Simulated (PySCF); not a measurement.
Geometry relaxation, with input and output: C$_{7}$H$_{16}$N$_{2}$Si (part 1 of 2)

The run: geometry relaxation of C$_{7}$H$_{16}$N$_{2}$Si. Method and program: PBE0-D3(BJ)/def2-SVP geometry optimisation, gas phase (PySCF 2.14.0).

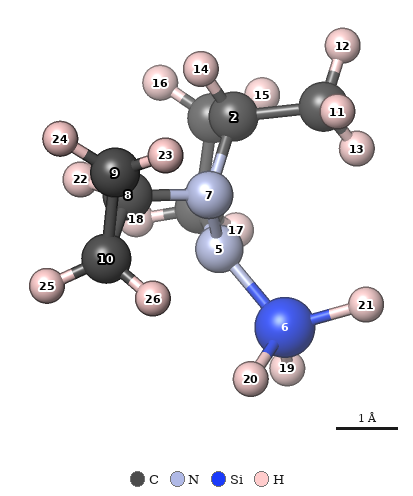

Fig. 1: The structure as given in the input (ball-and-stick view, seen at a tilt; atoms are numbered from 1 in the order of the input). Bond lengths as drawn: C–C 1.50 to 1.56 Å, C–H 1.03 to 1.11 Å, C–N 1.43 to 1.47 Å, H–Si 1.46 to 1.48 Å, N–N 1.41 Å and N–Si 1.72 Å.

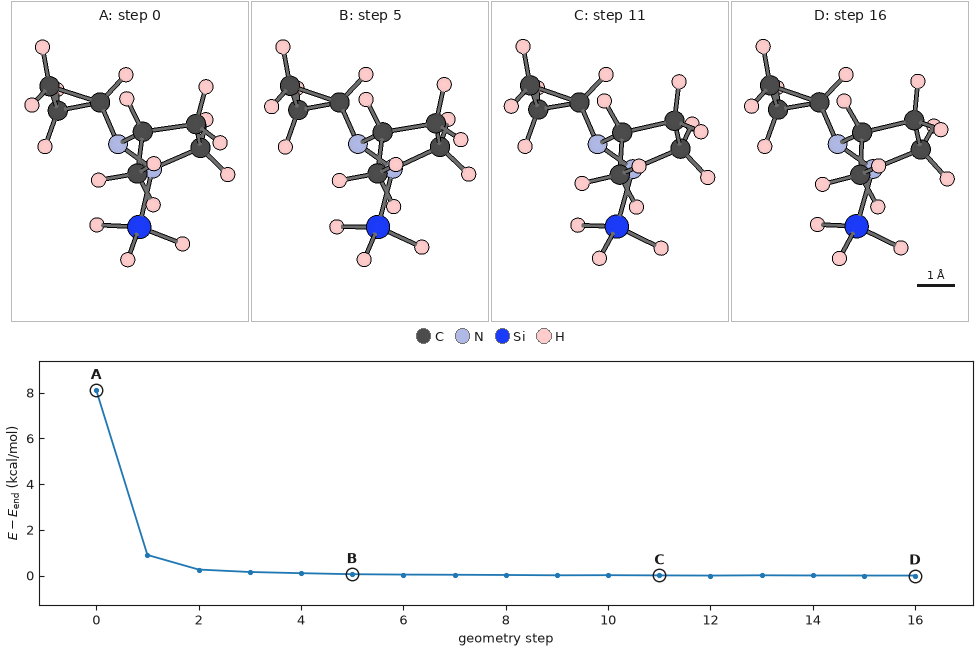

Fig. 2: Frames of the relaxation (ball-and-stick view, seen at a tilt) above the curves, on which the letters mark them (steps are counted from 0).

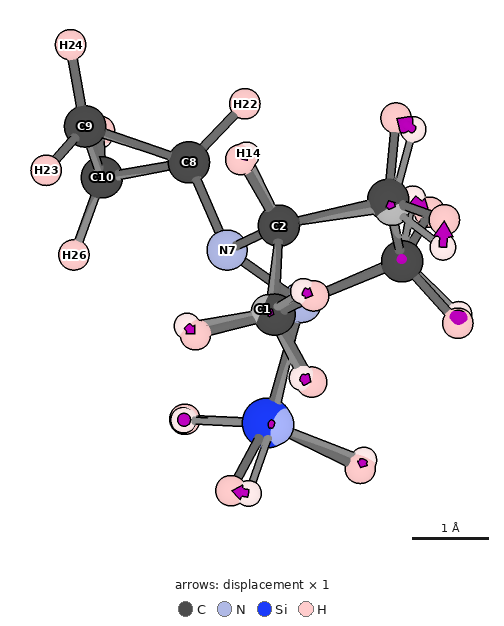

Fig. 3: Start (faint) and end (solid) with the displacements as pink arrows, at true length (ball-and-stick view, seen at a tilt). The two geometries are laid on each other by the best rigid fit. H15 moves most after the best rigid fit: 0.37 Å. By element the largest moves are H 0.37 Å, C 0.12 Å, Si 0.09 Å, N 0.04 Å. Among the contacts that change: C1–H13 1.028 → 1.101 Å, C9–H23 1.044 → 1.093 Å, C4–H17 1.060 → 1.102 Å, Si6–H21 1.463 → 1.500 Å. Among the angles that change: N5–Si6–H20 107.0° → 111.8°, N5–C4–H18 107.7° → 112.3°, H17–C4–H18 111.1° → 106.9°. The energy falls by 8.11 kcal/mol in 16 geometry steps. Largest force component: 3 eV/Å at the start, 0.021 eV/Å at the end. (Atoms are counted from 1 in the order of the input.)

These pictures come from the run below.

### Input file
```
{"job": {"xc": "PBE0", "basis": "def2-SVP", "d3": "d3bj", "grid": 1, "shake": 0.01, "kind": "geom"}, "charge": 0, "multiplicity": 1}
C      0.065380     2.048900     1.222210
C     -0.145290     1.353600    -0.117810
C      1.104170     1.460760    -1.011540
C      1.806370     0.075720    -0.877220
N      0.973570    -0.627720     0.110460
Si     1.510290    -1.420360     1.535710
N     -0.322400    -0.076350     0.119830
C     -1.150740    -0.698000    -0.872490
C     -2.644130    -0.697830    -0.588290
C     -1.860540    -1.973160    -0.457460
H     -0.814110     1.871780     1.873480
H      0.131080     3.148620     1.068320
H      0.916860     1.730010     1.702870
H     -1.041680     1.758490    -0.613260
H      1.780320     2.239070    -0.643430
H      0.861860     1.694100    -2.030230
H      2.815610     0.131580    -0.558400
H      1.722490    -0.460290    -1.823430
H      2.904330    -1.787380     1.259420
H      0.655050    -2.608540     1.716310
H      1.434100    -0.621300     2.758780
H     -0.832570    -0.637720    -1.914570
H     -2.974870    -0.211130     0.274470
H     -3.316950    -0.591090    -1.453440
H     -1.964570    -2.756340    -1.206170
H     -1.681830    -2.320830     0.529140
```

The first line tells a small driver script what to run in PySCF; the rest is the geometry in Å.

Run as:
```bash
OMP_NUM_THREADS=1 python <driver script> task.json out
```

### Log
```
step   0  E = -674.37869342  max force = 0.058604
step   1  E = -674.39018602  max force = 0.015248
step   2  E = -674.39120377  max force = 0.004718
step   3  E = -674.39137516  max force = 0.000951
step   4  E = -674.39145774  max force = 0.002512
step   5  E = -674.39152907  max force = 0.001990
step   6  E = -674.39155550  max force = 0.000359
step   7  E = -674.39156752  max force = 0.000671
step   8  E = -674.39158296  max force = 0.001156
step   9  E = -674.39160521  max force = 0.001561
step  10  E = -674.39159655  max force = 0.001500
step  11  E = -674.39161204  max force = 0.001024
step  12  E = -674.39162363  max force = 0.000579
step  13  E = -674.39160448  max force = 0.000395
step  14  E = -674.39161749  max force = 0.000373
step  15  E = -674.39162157  max force = 0.000351
step  16  E = -674.39162343  max force = 0.000410
optimisation converged
```

### Trajectory as extended XYZ (Å, eV, eV/Å), 17 frames, from step=0 to step=16
```
26
Properties=species:S:1:pos:R:3:forces:R:3 step=0 energy=-18350.77895
C     0.0654    2.0489    1.2222   -3.0135   1.6127  -1.4017
C    -0.1453    1.3536   -0.1178    0.4351   0.1852   0.5761
C     1.1042    1.4608   -1.0115    0.7452  -0.4735   0.8394
C     1.8064    0.0757   -0.8772   -2.5788   0.1441  -0.1256
N     0.9736   -0.6277    0.1105    0.3883   0.7338  -0.2939
Si    1.5103   -1.4204    1.5357   -0.4230  -0.2619  -0.2916
N    -0.3224   -0.0764    0.1198   -0.2191  -0.4523  -0.4956
C    -1.1507   -0.6980   -0.8725   -1.0850  -0.6955   0.9015
C    -2.6441   -0.6978   -0.5883    0.9053  -0.9281  -2.3723
C    -1.8605   -1.9732   -0.4575    0.0563   1.0178  -1.0520
H    -0.8141    1.8718    1.8735    0.2923  -0.0256  -0.1054
H     0.1311    3.1486    1.0683    0.0971  -0.3267   0.0811
H     0.9169    1.7300    1.7029    2.4301  -1.0018   1.3274
H    -1.0417    1.7585   -0.6133    0.0182  -0.1037   0.0597
H     1.7803    2.2391   -0.6434   -0.0049   0.2811  -0.0086
H     0.8619    1.6941   -2.0302   -0.1934   0.1284  -0.9246
H     2.8156    0.1316   -0.5584    1.3939   0.0500   0.3286
H     1.7225   -0.4603   -1.8234    0.3856  -0.1358  -0.4913
H     2.9043   -1.7874    1.2594    0.5028  -0.2032   0.0054
H     0.6551   -2.6085    1.7163   -0.0625  -0.3874   0.2383
H     1.4341   -0.6213    2.7588    0.0213   0.3847   0.6229
H    -0.8326   -0.6377   -1.9146    0.0707   0.0814  -0.3066
H    -2.9749   -0.2111    0.2745   -0.4992   0.8401   1.7065
H    -3.3169   -0.5911   -1.4534    0.1515  -0.0179   0.2026
H    -1.9646   -2.7563   -1.2062   -0.1313  -0.0647  -0.1255
H    -1.6818   -2.3208    0.5291    0.3172  -0.3809   1.1052
26
Properties=species:S:1:pos:R:3:forces:R:3 step=1 energy=-18351.09168
C     0.1351    2.0566    1.2083    0.7841  -0.3065   0.4462
C    -0.0678    1.3257   -0.1030   -0.1200  -0.0327  -0.1304
C     1.1827    1.3806   -1.0133   -0.0651   0.1018  -0.1629
C     1.7971   -0.0256   -0.8871    0.4493   0.0332   0.0994
N     0.9789   -0.6814    0.1174   -0.1531  -0.1169  -0.0490
Si    1.4361   -1.5448    1.5469    0.1434   0.0449   0.1396
N    -0.3091   -0.1108    0.1134    0.0232   0.1691   0.1110
C    -1.1758   -0.6998   -0.8660   -0.0484   0.0988  -0.2313
C    -2.6432   -0.4511   -0.6955   -0.1445   0.1801   0.5552
C    -2.0757   -1.8127   -0.4323    0.1969  -0.1749   0.1637
H    -0.7155    1.9041    1.8831   -0.0994  -0.0002   0.0326
H     0.2720    3.1323    1.0395   -0.0264   0.1147  -0.0344
H     1.0577    1.6887    1.7360   -0.6115   0.1770  -0.3414
H    -0.9541    1.7402   -0.6086    0.0395  -0.0063   0.0005
H     1.8729    2.1657   -0.6744    0.0404   0.0142   0.0041
H     0.9235    1.6132   -2.0612    0.0002  -0.0633   0.1514
H     2.8608    0.0012   -0.5659   -0.3332  -0.0502  -0.1181
H     1.7650   -0.5525   -1.8587    0.0127  -0.0234   0.0033
H     2.8584   -1.9655    1.3362   -0.0284   0.0153   0.0124
H     0.6104   -2.7675    1.7868   -0.0492   0.0342  -0.0759
H     1.3553   -0.7094    2.7953   -0.0077  -0.0520  -0.0491
H    -0.7992   -0.7294   -1.9061   -0.0554  -0.0260   0.1544
H    -2.9545    0.1341    0.1909    0.1762  -0.1933  -0.3811
H    -3.2569   -0.2871   -1.5822   -0.0147  -0.0193  -0.0774
H    -2.2784   -2.6215   -1.1369   -0.0120  -0.0162  -0.0506
H    -1.9634   -2.1345    0.6119   -0.0967   0.0979  -0.1721
26
Properties=species:S:1:pos:R:3:forces:R:3 step=2 energy=-18351.11937
C     0.1530    2.0645    1.2129    0.2426  -0.0609   0.1549
C    -0.0601    1.3472   -0.1076   -0.0103  -0.0450  -0.0517
C     1.1931    1.3909   -1.0174    0.0058   0.0316  -0.0227
C     1.7972   -0.0228   -0.8914    0.0641   0.0281   0.0282
N     0.9682   -0.6705    0.1112   -0.0209  -0.0449   0.0028
Si    1.4095   -1.5435    1.5405    0.0238  -0.0155   0.0393
N    -0.3135   -0.0861    0.1094    0.0091   0.0571   0.0141
C    -1.1804   -0.6831   -0.8667   -0.0552   0.0602  -0.0241
C    -2.6505   -0.4791   -0.6740   -0.0916   0.0198   0.0648
C    -2.0394   -1.8253   -0.4259    0.0844  -0.0533   0.0499
H    -0.7085    1.9207    1.8806   -0.0164   0.0205  -0.0244
H     0.3064    3.1431    1.0526   -0.0209  -0.0073  -0.0022
H     1.0502    1.6746    1.7323   -0.1782   0.0408  -0.1024
H    -0.9389    1.7738   -0.6139   -0.0046  -0.0032  -0.0010
H     1.8937    2.1690   -0.6804    0.0011   0.0011  -0.0048
H     0.9325    1.6220   -2.0607   -0.0119  -0.0240   0.0123
H     2.8524   -0.0136   -0.5736   -0.0512  -0.0025  -0.0108
H     1.7599   -0.5521   -1.8618   -0.0038  -0.0001  -0.0089
H     2.8253   -1.9860    1.3442   -0.0005   0.0108   0.0038
H     0.5485   -2.7483    1.7385   -0.0128   0.0014  -0.0111
H     1.3202   -0.7265    2.7959    0.0028  -0.0052  -0.0043
H    -0.8142   -0.7078   -1.9056   -0.0046   0.0031   0.0091
H    -2.9586    0.0961    0.2057    0.0441  -0.0250  -0.0660
H    -3.2800   -0.3363   -1.5559    0.0196   0.0087  -0.0125
H    -2.2281   -2.6386   -1.1313   -0.0089   0.0224  -0.0041
H    -1.9254   -2.1333    0.6167   -0.0057  -0.0189  -0.0285
26
Properties=species:S:1:pos:R:3:forces:R:3 step=3 energy=-18351.12404
C     0.1713    2.0690    1.2144   -0.0363   0.0310  -0.0195
C    -0.0548    1.3572   -0.1085    0.0204  -0.0100  -0.0085
C     1.1957    1.3914   -1.0224    0.0155   0.0046   0.0205
C     1.7932   -0.0245   -0.8904   -0.0364  -0.0086  -0.0144
N     0.9599   -0.6668    0.1134   -0.0083  -0.0105   0.0048
Si    1.3920   -1.5418    1.5458   -0.0116  -0.0094  -0.0115
N    -0.3178   -0.0727    0.1108   -0.0433   0.0230   0.0047
C    -1.1892   -0.6635   -0.8657    0.0136  -0.0140  -0.0156
C    -2.6616   -0.4963   -0.6589    0.0013  -0.0253   0.0090
C    -2.0164   -1.8331   -0.4366    0.0293   0.0061  -0.0438
H    -0.6963    1.9387    1.8772   -0.0020   0.0151  -0.0108
H     0.3391    3.1457    1.0563    0.0014  -0.0119   0.0023
H     1.0531    1.6610    1.7284    0.0419  -0.0322   0.0280
H    -0.9313    1.7908   -0.6130   -0.0111   0.0017   0.0134
H     1.9019    2.1675   -0.6919   -0.0097   0.0049  -0.0107
H     0.9309    1.6161   -2.0649   -0.0090  -0.0104  -0.0180
H     2.8459   -0.0212   -0.5742    0.0380   0.0048   0.0213
H     1.7518   -0.5565   -1.8595    0.0028   0.0030   0.0008
H     2.8061   -1.9913    1.3573    0.0044   0.0026  -0.0004
H     0.5175   -2.7391    1.7321    0.0066  -0.0027   0.0071
H     1.3007   -0.7272    2.8015    0.0012   0.0043   0.0049
H    -0.8319   -0.6675   -1.9069    0.0036   0.0108  -0.0285
H    -2.9702    0.0606    0.2276   -0.0092   0.0317   0.0489
H    -3.2975   -0.3497   -1.5358    0.0132  -0.0121   0.0003
H    -2.1951   -2.6347   -1.1574   -0.0006   0.0066  -0.0086
H    -1.8845   -2.1629    0.5957   -0.0156  -0.0033   0.0243
26
Properties=species:S:1:pos:R:3:forces:R:3 step=4 energy=-18351.12628
C     0.1813    2.0717    1.2128   -0.1292   0.0434  -0.0838
C    -0.0529    1.3611   -0.1101    0.0334   0.0136   0.0001
C     1.1965    1.3866   -1.0261    0.0091  -0.0022   0.0251
C     1.7908   -0.0299   -0.8857   -0.0561  -0.0131  -0.0263
N     0.9511   -0.6668    0.1165    0.0173  -0.0099   0.0254
Si    1.3808   -1.5373    1.5532   -0.0212   0.0024  -0.0245
N    -0.3239   -0.0664    0.1104    0.0002  -0.0412  -0.0065
C    -1.1944   -0.6499   -0.8712    0.0080   0.0030   0.0205
C    -2.6645   -0.5049   -0.6353   -0.0136  -0.0523  -0.1156
C    -2.0007   -1.8406   -0.4632    0.0026   0.0500   0.0311
H    -0.6919    1.9569    1.8709    0.0040   0.0064   0.0031
H     0.3638    3.1456    1.0537    0.0162  -0.0070   0.0013
H     1.0525    1.6491    1.7280    0.1024  -0.0466   0.0689
H    -0.9275    1.7998   -0.6135   -0.0090   0.0045   0.0168
H     1.9044    2.1636   -0.7019   -0.0074   0.0077  -0.0149
H     0.9301    1.6033   -2.0700   -0.0075  -0.0028  -0.0161
H     2.8421   -0.0281   -0.5654    0.0430   0.0063   0.0235
H     1.7510   -0.5658   -1.8528    0.0098   0.0057   0.0023
H     2.7959   -1.9852    1.3693    0.0030  -0.0025  -0.0023
H     0.5056   -2.7337    1.7416    0.0104  -0.0040   0.0096
H     1.2876   -0.7183    2.8059   -0.0013   0.0034   0.0066
H    -0.8495   -0.6259   -1.9168   -0.0064   0.0303  -0.0162
H    -2.9627    0.0267    0.2699   -0.0080   0.0220   0.0532
H    -3.3139   -0.3441   -1.4994   -0.0098   0.0020   0.0058
H    -2.1816   -2.6221   -1.2051   -0.0011   0.0066  -0.0027
H    -1.8574   -2.1964    0.5588    0.0115  -0.0255   0.0154
26
Properties=species:S:1:pos:R:3:forces:R:3 step=5 energy=-18351.12823
C     0.1963    2.0744    1.2149   -0.1023   0.0181  -0.0705
C    -0.0504    1.3658   -0.1069    0.0374   0.0201   0.0067
C     1.1947    1.3811   -1.0291   -0.0010  -0.0034   0.0184
C     1.7855   -0.0364   -0.8812   -0.0305  -0.0046  -0.0198
N     0.9403   -0.6679    0.1201    0.0007  -0.0103   0.0154
Si    1.3692   -1.5341    1.5598   -0.0122   0.0118  -0.0146
N    -0.3316   -0.0599    0.1124    0.0026  -0.0035  -0.0008
C    -1.2035   -0.6301   -0.8757    0.0308  -0.0386   0.0125
C    -2.6745   -0.5180   -0.6242    0.0111  -0.0088  -0.0455
C    -1.9832   -1.8438   -0.4872   -0.0287   0.0227  -0.0019
H    -0.6799    1.9789    1.8720    0.0079  -0.0031   0.0089
H     0.3985    3.1442    1.0533    0.0214  -0.0025   0.0013
H     1.0598    1.6352    1.7319    0.0646  -0.0210   0.0481
H    -0.9243    1.8121   -0.6050   -0.0059   0.0048   0.0118
H     1.9052    2.1594   -0.7146    0.0006   0.0075  -0.0167
H     0.9236    1.5897   -2.0739   -0.0069  -0.0013  -0.0029
H     2.8365   -0.0353   -0.5568    0.0104   0.0046   0.0138
H     1.7477   -0.5756   -1.8464    0.0138   0.0056   0.0015
H     2.7852   -1.9802    1.3771   -0.0002  -0.0050  -0.0030
H     0.4969   -2.7313    1.7550    0.0058  -0.0049   0.0040
H     1.2766   -0.7102    2.8097   -0.0038  -0.0010   0.0021
H    -0.8690   -0.5749   -1.9241   -0.0086   0.0208   0.0031
H    -2.9717   -0.0107    0.2964   -0.0061   0.0044   0.0172
H    -3.3340   -0.3498   -1.4792   -0.0115  -0.0024   0.0089
H    -2.1578   -2.6085   -1.2476    0.0027  -0.0062   0.0024
H    -1.8237   -2.2249    0.5238    0.0080  -0.0041  -0.0003
26
Properties=species:S:1:pos:R:3:forces:R:3 step=6 energy=-18351.12895
C     0.2083    2.0767    1.2170   -0.0130  -0.0133  -0.0079
C    -0.0484    1.3687   -0.1025    0.0070   0.0060   0.0014
C     1.1907    1.3783   -1.0319   -0.0055  -0.0055   0.0126
C     1.7816   -0.0385   -0.8782    0.0162  -0.0079  -0.0014
N     0.9351   -0.6685    0.1237   -0.0043   0.0116  -0.0113
Si    1.3607   -1.5334    1.5647    0.0059   0.0079  -0.0030
N    -0.3350   -0.0567    0.1160   -0.0176  -0.0037   0.0150
C    -1.2068   -0.6204   -0.8763    0.0124  -0.0134  -0.0185
C    -2.6787   -0.5256   -0.6184    0.0124   0.0114   0.0014
C    -1.9753   -1.8469   -0.5072   -0.0081   0.0084   0.0107
H    -0.6667    1.9937    1.8774    0.0039  -0.0047   0.0048
H     0.4243    3.1433    1.0521    0.0103   0.0002   0.0006
H     1.0700    1.6293    1.7355   -0.0032   0.0078   0.0012
H    -0.9238    1.8192   -0.5944   -0.0020   0.0028   0.0048
H     1.9026    2.1595   -0.7283    0.0035   0.0036  -0.0126
H     0.9128    1.5796   -2.0766   -0.0070  -0.0059   0.0051
H     2.8325   -0.0348   -0.5506   -0.0114   0.0020   0.0044
H     1.7474   -0.5802   -1.8419    0.0114   0.0002   0.0006
H     2.7774   -1.9787    1.3841   -0.0004  -0.0038  -0.0008
H     0.4914   -2.7325    1.7620   -0.0002  -0.0026  -0.0027
H     1.2653   -0.7086    2.8141   -0.0040  -0.0024  -0.0033
H    -0.8784   -0.5413   -1.9251   -0.0062   0.0056   0.0024
H    -2.9759   -0.0363    0.3129   -0.0013  -0.0093  -0.0103
H    -3.3443   -0.3507   -1.4673   -0.0066   0.0059   0.0058
H    -2.1466   -2.5985   -1.2814    0.0090  -0.0055   0.0031
H    -1.8073   -2.2476    0.4950   -0.0011   0.0046  -0.0022
```

Timing: the PBE0-D3(BJ)/def2-SVP geometry optimisation behind this (26 atoms in its input) took 10 min of wall time on one thread of Arm Neoverse V1, with a peak memory of 1 GiB. The host was shared with other jobs.
